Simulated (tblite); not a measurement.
# C3H9BFP: the cost of one run

Programs: tblite 0.8.0 and PySCF 2.14.0, with density-fitted response routines of our own. Each step states its level of theory. These are calculated values for one molecule in the gas phase, unless marked as measured. Atoms are numbered from 0 throughout.

### Step 1. The starting structure

15 atoms, charge 0, multiplicity 1; geometry from: force field or distance geometry start.

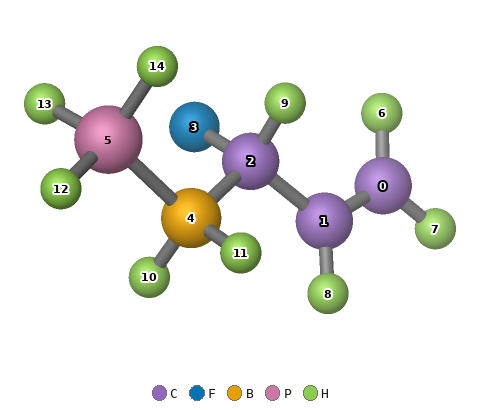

The starting geometry (carbon purple, fluorine blue, boron amber, phosphorus pink, hydrogen green), atoms numbered.

### Step 2. Relaxing the molecule with GFN2-xTB

Job settings and geometry (Å):

```
{"job": {"kind": "relax", "xc": "GFN2-xTB", "basis": "xTB"}, "charge": 0, "multiplicity": 1}
C     -2.816500     0.328300    -0.137000
C     -1.639000    -0.092200    -0.572900
C     -0.383600     0.122600     0.262300
F     -0.517300    -0.530800     1.458500
B      0.919400    -0.404800    -0.499000
P      2.474400     0.028100     0.482100
H     -2.924600     0.850200     0.810500
H     -3.704600     0.170800    -0.736700
H     -1.574000    -0.608200    -1.522000
H     -0.281000     1.212900     0.459400
H      0.858200    -1.587900    -0.643300
H      0.992700     0.104400    -1.579500
H      3.613500    -0.361100    -0.233600
H      2.459300    -0.650400     1.715200
H      2.518500     1.426000     0.714200
```

Command:

```sh
$ OMP_NUM_THREADS=1 python probes_run.py task.json out
```

This one command runs all jobs of the session in turn.

**Question.** How long does this first job take on 1 thread of Arm Neoverse N1, shared host?

About 1.5 s.
